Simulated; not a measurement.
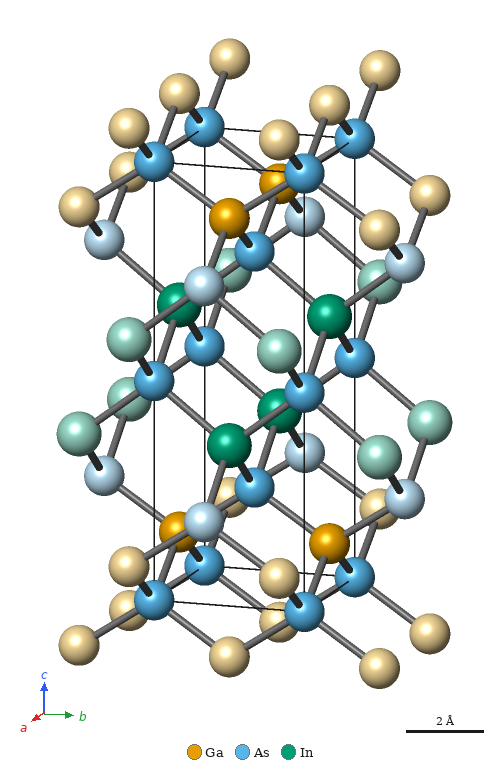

The figure gives a ball-and-stick picture of the atoms, viewed slightly off an axis. The parallelepiped is the conventional unit cell. Atoms of adjacent cells appear where they bond to atoms in the box, in fainter colours.

InGaAs2, space group P-4m2 (No. 115), a = 4.16 Å, b = 4.16 Å, c = 11.82 Å, α = 90.00°, β = 90.00°, γ = 90.00°.

The numbers come from difference of finished runs, DFT, HSE06, plane waves, PAW, using a basis cut at 420 eV.

### Classify it as metallic or gapped, with the value.

A semiconductor at this level, with a gap of 0.70 eV.

The cell started as a structure type filled with these elements by a generator (whether the compound takes this form wasn't checked). Earlier steps of the study, as a rule a relaxation of our own, may have changed the cell and positions, so they can lie some per cent off the listed ones. It was the input of a calculation with the program.
